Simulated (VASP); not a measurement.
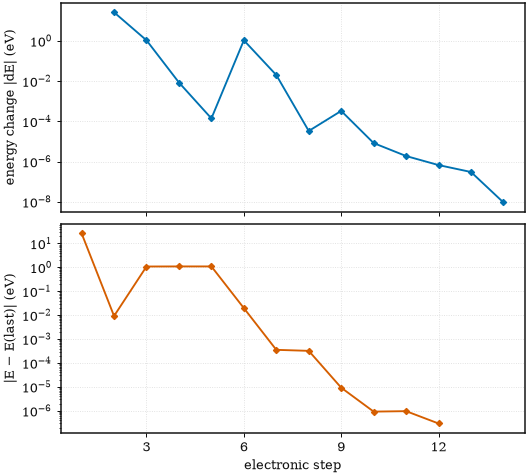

The plot shows the electronic steps of a calculation: energy change |dE|, distance of the free energy from its last value. Energy differences below 3 × 10⁻⁸ eV aren't drawn.

BeTe (2 atoms in the cell), run with VASP.

INCAR
```
ENCUT = 520.000000
SIGMA = 0.020000
EDIFF = 1.00e-07
PREC = Accurate
IBRION = -1
ISIF = 2
ISMEAR = -1
NBANDS = 11
NELM = 120
NSW = 0
LASPH = .TRUE.
LCHARG = .FALSE.
LWAVE = .FALSE.
LREAL = .FALSE.
LMAXMIX = 6
METAGGA = RSCAN
```

KPOINTS
```
KPOINTS created by Atomic Simulation Environment
0
Gamma
8 8 8
0 0 0
```

POSCAR
```
Be Te
 1.0000000000000000
     0.0000000000000000    2.7437649167000000    2.7437649167000000
     2.7437649167000000    0.0000000000000000    2.7437649167000000
     2.7437649167000000    2.7437649167000000    0.0000000000000000
 Be  Te
   1   1
Cartesian
  0.0000000000000000  0.0000000000000000  0.0000000000000000
  1.3718824583499998  1.3718824583499998  1.3718824583499998
```

Did the calculation converge?

Answer. The run converged; it took 14 steps. The energy change falls unevenly and jumps up by a factor of two or more twice on the way down, most sharply at step 6 (by about 4 orders of magnitude). The jump at step 6 comes where the charge density, held fixed for the first 5 steps, starts to be updated.

Cost: the VASP run behind this (2 atoms in its input) took 43 s of wall time on one MPI rank of Intel Xeon Platinum 8488C. Launch command: `mpirun -np 1 vasp_std`. The host was shared, so the time is rough.
